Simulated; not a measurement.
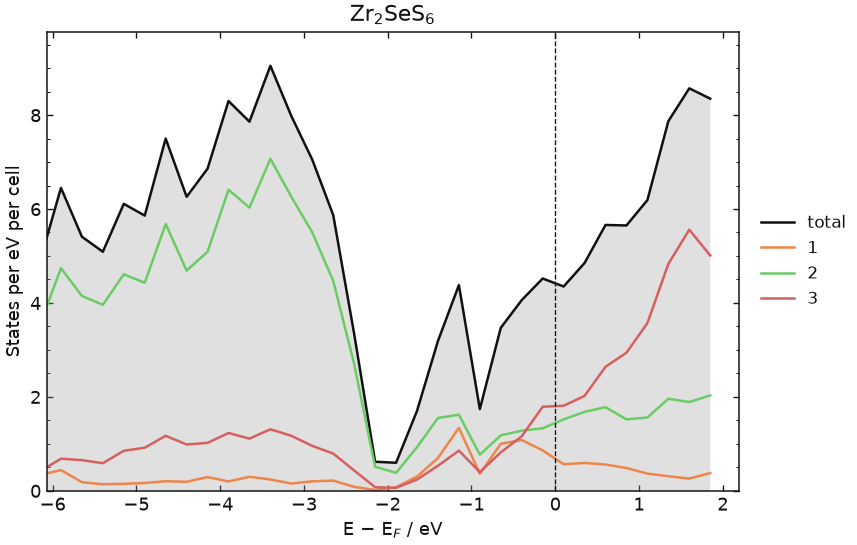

Density of states. Energies are counted from the Fermi level. The partial curves are projected on Löwdin-orthogonalised atomic shells.

Calculation on Zr₂SeS₆ (defect cell), 9 atoms in the cell, cell charge −2 e.

Computed with an electronic-structure code: DFT with PBE, PAW plane waves, no spin polarisation, 4×5×2 k mesh, 420 eV cutoff, Fermi-Dirac smearing of 0.1 eV.

### Assign each number in the legend. The candidates: S 3p, Se 4p, Zr 4d.

1 is Se 4p; 2 is S 3p; 3 is Zr 4d.

### Metal or insulator, and how many states lie at the Fermi level?

It is a metal. The density of states at the Fermi level is about 4.4 per eV and cell (mean within 0.25 eV), or 0.49 per atom.

The atoms aren't at rest in this cell (largest force 2.2 eV/Å), so the relaxed material can differ. The cell carries a charge of -2 e on a uniform background.

The run behind this (9 atoms in its input) took 86 s (wall time) on one thread (processor not recorded). The program was a development build.
